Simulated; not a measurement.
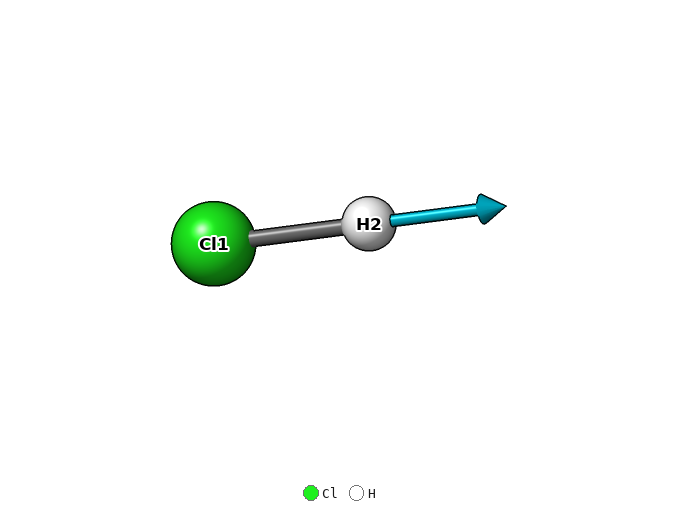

The arrows show one normal mode. Harmonic vibrations computed with RKS PBE0-D4/def2-TZVP at a stationary point of the same level.

> What kind of motion is it?

Mostly Cl–H stretching.

> Estimate its harmonic wavenumber.

2999 cm⁻¹; it is mode 1 of 1 counted from the lowest.

Timing: the PBE0-D4/def2-TZVP vibrational analysis behind this (2 atoms in its input) took 0.95 s on 4 threads of Arm Neoverse V2. The host was shared with other jobs. The program was a development build.
